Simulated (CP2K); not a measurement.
**CH7BNP (SMILES CB(N)P): PM6**

What is the energy difference between two shapes of CH7BNP at PM6? 

The calculation is run with CP2K 2026.2.

3 further runs of the same task are left out: 3 set aside as unsound or not needed.

## 1. Starting point

CH7BNP has 11 atoms, charge 0, and is taken as a singlet. As SMILES, `CB(N)P`. Geometry: relaxed at PBE0-D4/def2-TZVP. This is one conformer, not always the lowest.

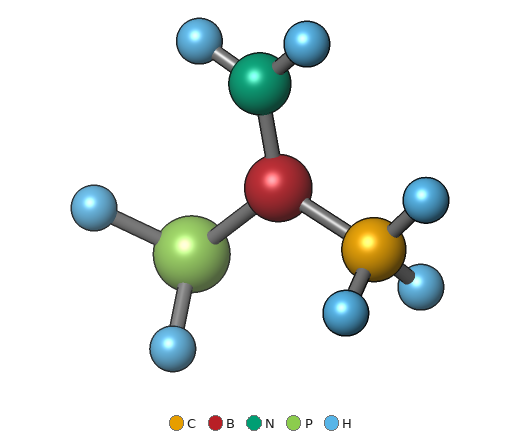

Viewed from a chosen angle; carbon amber, boron red, nitrogen teal, phosphorus green, hydrogen blue.

## 2. Energy and forces at PM6

File molecule.xyz:

```xyz
11

C     -1.093200     0.922600    -0.128000
B      0.002900    -0.179800     0.111900
N      0.427100    -0.495900     1.401400
P      0.670900    -1.204900    -1.389100
H     -1.903500     0.553200    -0.763700
H     -1.537000     1.299300     0.798300
H     -0.659600     1.776600    -0.659200
H      1.134100    -1.179200     1.611000
H      0.043300    -0.049800     2.218400
H      2.007200    -1.393300    -0.948800
H      0.973300    -0.105700    -2.231400
```

File qs.inp:

```
&GLOBAL
  PROJECT qs
  RUN_TYPE ENERGY_FORCE
  PRINT_LEVEL MEDIUM
&END
&FORCE_EVAL
  METHOD QUICKSTEP
  &DFT
    &QS
      METHOD PM6
      EPS_DEFAULT 1.0E-10
      &SE
        &COULOMB
          CUTOFF [angstrom] 50
          RC_RANGE [angstrom] 0
        &END
        &EXCHANGE
          CUTOFF [angstrom] 50
          RC_RANGE [angstrom] 0
        &END
      &END
    &END
    ! cluster boundary conditions
    &POISSON
      PERIODIC NONE
      POISSON_SOLVER ANALYTIC
    &END
    ! SCF settings
    &SCF
      SCF_GUESS ATOMIC
      EPS_SCF 1.0E-06
      MAX_SCF 100
      ADDED_MOS 2
      &DIAGONALIZATION
        ALGORITHM STANDARD
      &END
      &MIXING
        METHOD DIRECT_P_MIXING
        ALPHA 0.4
      &END
    &END
    ! extra output
    &PRINT
      &MOMENTS
        PERIODIC F
        REFERENCE COM
        MAX_MOMENT 1
      &END
      &MO ON
        ENERGIES T
        OCCUPATION_NUMBERS T
        NDIGITS 6
        &EACH
          QS_SCF 0
        &END
        ADD_LAST NUMERIC
      &END
      &HIRSHFELD OFF
      &END
    &END
  &END
  &SUBSYS
    ! box in angstrom
    &CELL
      ABC 11.9 11.2 12.4
      PERIODIC NONE
    &END
    &TOPOLOGY
      COORD_FILE_NAME molecule.xyz
      COORD_FILE_FORMAT XYZ
      &CENTER_COORDINATES
      &END
    &END
  &END
  ! extra output
  &PRINT
    &FORCES ON
    &END
  &END
&END
```

Launch:

```sh
$ OMP_NUM_THREADS=1 cp2k.psmp qs.inp > qs.out
```

The log of the run:

```text
CP2K| version string:                                       CP2K version 2026.2
 CP2K| Input file name                                                    qs.inp

 GLOBAL| Basis set file name                                           BASIS_SET
 GLOBAL| Potential file name                                           POTENTIAL
 GLOBAL| Coordinate file name                                       molecule.xyz
 GLOBAL| Method name                                                        CP2K
 GLOBAL| Project name                                                         qs
 GLOBAL| Run type                                                   ENERGY_FORCE
 GLOBAL| FFT library                                                       FFTW3
 GLOBAL| Diagonalization library                                       ScaLAPACK
 GLOBAL| Global print level                                               MEDIUM
 GLOBAL| Total number of message passing processes                             1
 GLOBAL| Number of threads for this process                                    1
 GLOBAL| CPU model name                                                  UNKNOWN

 CELL| Volume [angstrom^3]:                                          1652.672000
 CELL| Vector a [angstrom]:      11.900     0.000     0.000   |a| =    11.900000
 CELL| Vector b [angstrom]:       0.000    11.200     0.000   |b| =    11.200000
 CELL| Vector c [angstrom]:       0.000     0.000    12.400   |c| =    12.400000
 CELL| Angle (b,c), alpha [degree]:                                    90.000000
 CELL| Angle (a,c), beta  [degree]:                                    90.000000
 CELL| Angle (a,b), gamma [degree]:                                    90.000000
 CELL| Numerically orthorhombic:                                             YES
 CELL| Periodicity                                                          NONE

 GENERATE|  Preliminary Number of Bonds generated:                             0
 GENERATE|  Achieved consistency in connectivity generation.

                                   2008 - 2015

 SEMIEMPIRICAL|                             Coulomb Integral cutoff/taper values
 SEMIEMPIRICAL| Cutoff [a.u.]                                             94.486
 SEMIEMPIRICAL| Taper  [a.u.]                                             94.486
 SEMIEMPIRICAL| Range  [a.u.]                                              0.000

 SEMIEMPIRICAL|                            Exchange Integral cutoff/taper values
 SEMIEMPIRICAL| Cutoff [a.u.]                                             94.486
 SEMIEMPIRICAL| Taper  [a.u.]                                             94.486
 SEMIEMPIRICAL| Range  [a.u.]                                              0.000

 ATOMIC KIND INFORMATION

  1. Atomic kind: C                                     Number of atoms:       1

     Orbital Basis Set                                             Carbon_STO-6G

       Number of orbital shell sets:                                           2
       Number of orbital shells:                                               2
       Number of primitive Cartesian functions:                               12
       Number of Cartesian basis functions:                                    4
       Number of spherical basis functions:                                    4
       Norm type:                                                              2

     AE Potential information for                                         Carbon
       Gaussian exponent of the core charge distribution:               3.373250
       Electronic configuration (s p d ...):                       2   2   0   0

  2. Atomic kind: B                                     Number of atoms:       1

     Orbital Basis Set                                              Boron_STO-6G

       Number of orbital shell sets:                                           2
       Number of orbital shells:                                               2
       Number of primitive Cartesian functions:                               12
       Number of Cartesian basis functions:                                    4
       Number of spherical basis functions:                                    4
       Norm type:                                                              2

     AE Potential information for                                          Boron
       Gaussian exponent of the core charge distribution:               2.974420
       Electronic configuration (s p d ...):                       2   1   0   0

  3. Atomic kind: N                                     Number of atoms:       1

     Orbital Basis Set                                           Nitrogen_STO-6G

       Number of orbital shell sets:                                           2
       Number of orbital shells:                                               2
       Number of primitive Cartesian functions:                               12
       Number of Cartesian basis functions:                                    4
       Number of spherical basis functions:                                    4
       Norm type:                                                              2

     AE Potential information for                                       Nitrogen
       Gaussian exponent of the core charge distribution:               3.555556
       Electronic configuration (s p d ...):                       2   3   0   0

  4. Atomic kind: P                                     Number of atoms:       1

     Orbital Basis Set                                         Phosphorus_STO-6G

       Number of orbital shell sets:                                           3
       Number of orbital shells:                                               3
       Number of primitive Cartesian functions:                               18
       Number of Cartesian basis functions:                                   10
       Number of spherical basis functions:                                    9
       Norm type:                                                              2

     AE Potential information for                                     Phosphorus
       Gaussian exponent of the core charge distribution:               1.779993
       Electronic configuration (s p d ...):                       2   3   0   0

  5. Atomic kind: H                                     Number of atoms:       7

     Orbital Basis Set                                           Hydrogen_STO-6G

       Number of orbital shell sets:                                           1
       Number of orbital shells:                                               1
       Number of primitive Cartesian functions:                                6
       Number of Cartesian basis functions:                                    1
       Number of spherical basis functions:                                    1
       Norm type:                                                              2

     AE Potential information for                                       Hydrogen
       Gaussian exponent of the core charge distribution:              12.500000
       Electronic configuration (s p d ...):                       1   0   0   0

 MOLECULE KIND INFORMATION

 All atoms are their own molecule, skipping detailed information

 TOTAL NUMBERS AND MAXIMUM NUMBERS

  Total number of            - Atomic kinds:                                   5
                             - Atoms:                                         11
                             - Shell sets:                                    16
                             - Shells:                                        16
                             - Primitive Cartesian functions:                 96
                             - Cartesian basis functions:                     29
                             - Spherical basis functions:                     28

  Maximum angular momentum of the orbital basis functions:                     2

 MODULE QUICKSTEP: ATOMIC COORDINATES IN ANGSTROM

   Atom Kind Element         X             Y             Z       Z(eff)     Mass
      1    1 C     6      4.804950      6.330950      6.078500   4.0000  12.0107
      2    2 B     5      5.901050      5.228550      6.318400   3.0000  10.8110
      3    3 N     7      6.325250      4.912450      7.607900   5.0000  14.0067
      4    4 P    15      6.569050      4.203450      4.817400   5.0000  30.9738
      5    5 H     1      3.994650      5.961550      5.442800   1.0000   1.0079
      6    5 H     1      4.361150      6.707650      7.004800   1.0000   1.0079
      7    5 H     1      5.238550      7.184950      5.547300   1.0000   1.0079
      8    5 H     1      7.032250      4.229150      7.817500   1.0000   1.0079
      9    5 H     1      5.941450      5.358550      8.424900   1.0000   1.0079
     10    5 H     1      7.905350      4.015050      5.257700   1.0000   1.0079
     11    5 H     1      6.871450      5.302650      3.975100   1.0000   1.0079

 SCF PARAMETERS         Density guess:                                    ATOMIC
                        --------------------------------------------------------
                        max_scf:                                             100
                        max_scf_history:                                       0
                        max_diis:                                              4
                        --------------------------------------------------------
                        eps_scf:                                        1.00E-06
                        eps_scf_history:                                0.00E+00
                        eps_diis:                                       1.00E-01
                        eps_eigval:                                     1.00E-05
                        --------------------------------------------------------
                        level_shift [a.u.]:                             0.000000
                        added MOs                                         2    0
                        --------------------------------------------------------
                        Mixing method:                           DIRECT_P_MIXING
                        --------------------------------------------------------
                        No outer SCF

 PW_GRID| Information for grid number                                          1
 PW_GRID| Cutoff [a.u.]                                                      1.0
 PW_GRID| spherical cutoff:                                                   NO
 PW_GRID|   Bounds   1             -6       5                Points:          12
 PW_GRID|   Bounds   2             -4       4                Points:           9
 PW_GRID|   Bounds   3             -6       5                Points:          12
 PW_GRID| Volume element (a.u.^3)   8.606         Volume (a.u.^3)     11152.7836
 PW_GRID| Grid span                                                    FULLSPACE

 POISSON| Solver                                                        ANALYTIC
 POISSON| Periodicity                                                       NONE

 Extrapolation method: initial_guess

 Number of electrons:                                                         24
 Number of occupied orbitals:                                                 12
 Number of molecular orbitals:                                                14

 Number of orbital functions:                                                 28
 Number of independent orbital functions:                                     28

 SCF WAVEFUNCTION OPTIMIZATION

  Step     Update method      Time    Convergence         Total energy    Change
  ------------------------------------------------------------------------------
     1 P_Mix/Diag. 0.40E+00    0.0     0.84535845       -15.1624395018 -1.52E+01
     2 P_Mix/Diag. 0.40E+00    0.0     0.51502952       -17.3810808024 -2.22E+00
     3 P_Mix/Diag. 0.40E+00    0.0     0.31096327       -19.0107326160 -1.63E+00
     4 P_Mix/Diag. 0.40E+00    0.0     0.18695044       -20.0992201735 -1.09E+00
     5 P_Mix/Diag. 0.40E+00    0.0     0.11204824       -20.7935794305 -6.94E-01
     6 P_Mix/Diag. 0.40E+00    0.0     0.06695950       -21.2257659928 -4.32E-01
     7 DIIS/Diag.  0.45E-02    0.0     0.06685479       -21.4910750372 -2.65E-01
     8 DIIS/Diag.  0.76E-03    0.0     0.00342536       -21.8997717328 -4.09E-01
     9 DIIS/Diag.  0.93E-03    0.0     0.00648451       -21.8997718444 -1.12E-07
    10 DIIS/Diag.  0.13E-02    0.0     0.00515629       -21.8997633846  8.46E-06
    11 DIIS/Diag.  0.32E-03    0.0     0.00146653       -21.8997804601 -1.71E-05
    12 DIIS/Diag.  0.69E-04    0.0     0.00029079       -21.8997824189 -1.96E-06
    13 DIIS/Diag.  0.19E-04    0.0     0.00007366       -21.8997824733 -5.44E-08
    14 DIIS/Diag.  0.32E-05    0.0     0.00001701       -21.8997824774 -4.13E-09
    15 DIIS/Diag.  0.71E-06    0.0     0.00000184       -21.8997824777 -3.05E-10
    16 DIIS/Diag.  0.22E-06    0.0     0.00000072       -21.8997824777 -7.19E-12

  *** SCF run converged in    16 steps ***

  Core-core repulsion energy [eV]:                           1397.22005823312384
  Core Hamiltonian energy [eV]:                              -945.48504097005821
  Two-electron integral energy [eV]:                        -2095.31680927777415
  Electronic energy [eV]:                                   -1993.14344560894529

  Total energy [eV]:                                         -595.92338737582145

  Atomic reference energy [eV]:                               595.37401031444995
  Heat of formation [kcal/mol]:                               -12.66893700526325

 MO| EIGENVALUES AND OCCUPATION NUMBERS
 MO|
 MO|  Index      Eigenvalue [a.u.]        Eigenvalue [eV]             Occupation
 MO|      1              -1.139055             -30.995265               2.000000
 MO|      2              -0.906484             -24.666675               2.000000
 MO|      3              -0.781434             -21.263891               2.000000
 MO|      4              -0.655779             -17.844641               2.000000
 MO|      5              -0.642094             -17.472275               2.000000
 MO|      6              -0.533714             -14.523097               2.000000
 MO|      7              -0.505360             -13.751555               2.000000
 MO|      8              -0.489302             -13.314588               2.000000
 MO|      9              -0.456882             -12.432397               2.000000
 MO|     10              -0.416680             -11.338452               2.000000
 MO|     11              -0.392307             -10.675204               2.000000
 MO|     12              -0.338620              -9.214328               2.000000
 MO|     13               0.042790               1.164386               0.000000
 MO|     14               0.071977               1.958601               0.000000
 MO| Sum:                                                              24.000000
 MO| E(Fermi):           -0.338620 a.u.         -9.214328 eV
 MO| Band gap:            0.381411 a.u.         10.378714 eV

 POPULATION ANALYSIS

  # Atom   Element   Kind        Atomic population                    Net charge
       1      C         1                 4.539094                     -0.539094
       2      B         2                 3.010686                     -0.010686
       3      N         3                 5.414049                     -0.414049
       4      P         4                 5.011178                     -0.011178
       5      H         5                 0.835691                      0.164309
       6      H         5                 0.856281                      0.143719
       7      H         5                 0.843802                      0.156198
       8      H         5                 0.764089                      0.235911
       9      H         5                 0.766194                      0.233806
      10      H         5                 0.986908                      0.013092
      11      H         5                 0.972027                      0.027973
 # Total charge                          24.000000                      0.000000

 SE_DIPOLE| Dipole type                                             non-periodic
 SE_DIPOLE| Moment [a.u.]          -0.54226508      -0.50457538      -0.87339293
 SE_DIPOLE| Moment [Debye]         -1.37830021      -1.28250258      -2.21994317
 SE_DIPOLE| Derivative [a.u.]       0.00000000       0.00000000       0.00000000

 ENERGY| Total FORCE_EVAL ( QS ) energy [hartree]            -21.899782477702111

 FORCES| Atomic forces [hartree/bohr]
 FORCES|   Atom     x               y               z               |f|
 FORCES|      1 -5.05052310E-03  9.02226872E-03 -1.49603676E-04   1.03407687E-02
 FORCES|      2 -2.09393829E-02  1.82352760E-02  3.54333453E-02   4.50167192E-02
 FORCES|      3  3.94327092E-03 -1.13347627E-03  5.48742076E-03   6.85171078E-03
 FORCES|      4  4.34015620E-03 -2.68165624E-02 -2.58621087E-02   3.75075145E-02
 FORCES|      5 -1.74978816E-06 -2.30692723E-03  1.38325963E-03   2.68985567E-03
 FORCES|      6  9.82724822E-04 -1.49597829E-03 -1.36859648E-03   2.25316565E-03
 FORCES|      7  1.27766622E-03 -3.90172418E-04  1.23913229E-03   1.82211809E-03
 FORCES|      8 -4.03628024E-03  2.21914658E-03 -1.31325325E-04   4.60797310E-03
 FORCES|      9  1.67698915E-03 -1.27654747E-03 -4.30005720E-03   4.78877416E-03
 FORCES|     10  1.92616012E-02 -1.11255674E-02  7.51827973E-03   2.34800353E-02
 FORCES|     11 -1.45447247E-03  1.50685402E-02 -1.92497464E-02   2.44893677E-02
 FORCES| Sum     1.35308431E-16  1.64798730E-16  5.82867088E-16
 FORCES| Total atomic force                                       6.20645660E-16

 MEMORY| Estimated peak process memory [MiB]                                 138

 -------------------------------------------------------------------------------
 ----                             MULTIGRID INFO                            ----
 -------------------------------------------------------------------------------
 total grid count     :          3660              cutoff [a.u.]            1.00

 -------------------------------------------------------------------------------
 -                                                                             -
 -                                T I M I N G                                  -
 -                                                                             -
 -------------------------------------------------------------------------------
 SUBROUTINE                       CALLS  ASD         SELF TIME        TOTAL TIME
                                MAXIMUM       AVERAGE  MAXIMUM  AVERAGE  MAXIMUM
 CP2K                                 1  1.0    0.003    0.003    0.037    0.037
 qs_forces                            1  2.0    0.000    0.000    0.028    0.028
 qs_energies                          1  3.0    0.000    0.000    0.026    0.026
 scf_env_do_scf                       1  4.0    0.000    0.000    0.024    0.024
 scf_env_do_scf_inner_loop           16  5.0    0.001    0.001    0.024    0.024
 qs_scf_new_mos                      16  6.0    0.000    0.000    0.016    0.016
 calculate_dm_sparse                 16  7.0    0.000    0.000    0.010    0.010
 cp_dbcsr_plus_fm_fm_t               16  8.0    0.000    0.000    0.010    0.010
 dbcsr_multiply_generic              16  9.0    0.000    0.000    0.007    0.007
 rebuild_ks_matrix                   17  6.8    0.000    0.000    0.007    0.007
 build_se_fock_matrix                17  7.8    0.000    0.000    0.007    0.007
 qs_ks_update_qs_env                 16  6.0    0.000    0.000    0.006    0.006
 build_fock_matrix_coulomb           17  8.8    0.002    0.002    0.005    0.005
 make_m2s                            32 10.0    0.000    0.000    0.004    0.004
 qs_init_subsys                       1  2.0    0.001    0.001    0.004    0.004
 -------------------------------------------------------------------------------

 -------------------------------------------------------------------------------
```

Wall time 0.26 s (1 thread of Arm Neoverse V1, shared host).

(Continued in part 2 of 2.)
